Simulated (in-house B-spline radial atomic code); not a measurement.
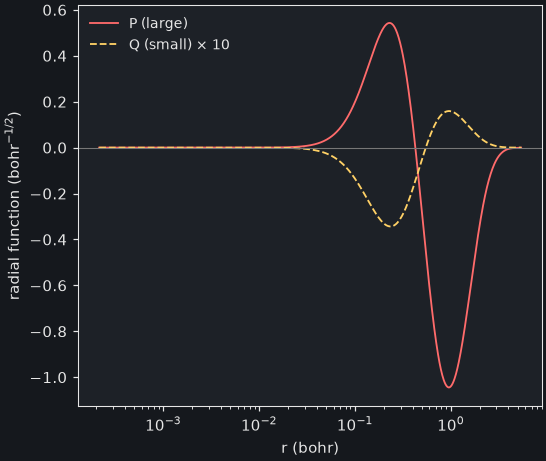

The Np⁹⁺ ion; electrons: [Xe] 4f14 5d10 5f1 6s2 6p3 (open shells shared over both j by 2j + 1). The calculation used an in-house B-spline radial code at this level: Dirac-Coulomb PW91, spherical fractional occupations, Fermi nucleus, basis-set limit.

```
Z = 93
electrons = 84.0
configuration = [Xe] 4f14 5d10 5f1 6s2 6p3
hamiltonian = dirac
method = pw91,pw91
spin_polarised = False
nucleus = fermi
rms_radius = 5.743554869145866
mass_number = 237
atomic_mass = 237.04817164
speed_of_light = 137.035999084
```

The plot shows the large and small radial components of one occupied spinor.

### Which spinor (n, l, j) is it?

It is 5f7/2. The spinor has κ = −4: the large component has l = 3 and 1 radial node (r = 0.428 bohr), the small one has l = 4. The small component carries 0.045 % of the norm; ⟨r⟩ = 1.11 bohr and the eigenvalue is −120.2 eV. The nodes of P give n − l − 1 and its extent picks the shell; Q has as many nodes as P for κ < 0 and one more for κ > 0.

Run time: the calculation behind this took 2.5 s of wall time on one thread (processor not recorded).
